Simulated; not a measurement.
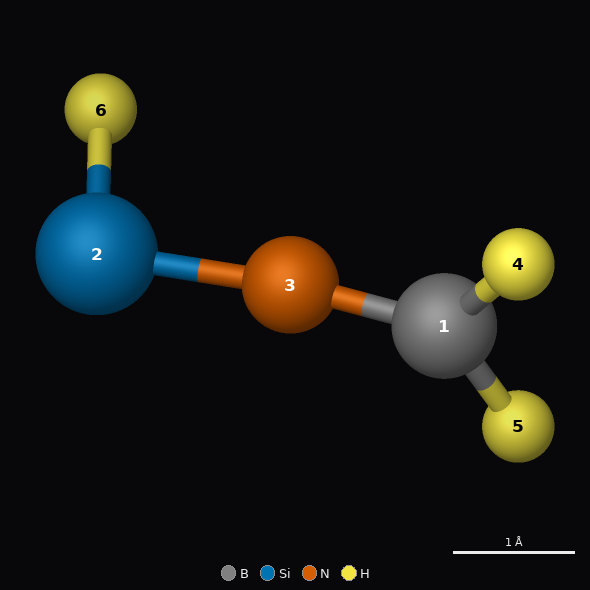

Numbered structure. Charge −1, singlet. Computed geometry: PBE0-D4/def2-TZVPD optimisation. No frequency run is at hand to confirm it as a minimum.

Which atoms are bonded, and how long are the bonds?

```json
{"bond": "B1–N3", "length (Å)": "1.353"}
{"bond": "B1–H4", "length (Å)": "1.225"}
{"bond": "B1–H5", "length (Å)": "1.225"}
{"bond": "Si2–N3", "length (Å)": "1.641"}
{"bond": "Si2–H6", "length (Å)": "1.571"}
```

Run time: the PBE0-D4/def2-TZVPD run behind this (6 atoms in its input) took 16 s on 2 threads of Arm Neoverse V2. The host was shared, and the program was a development build.
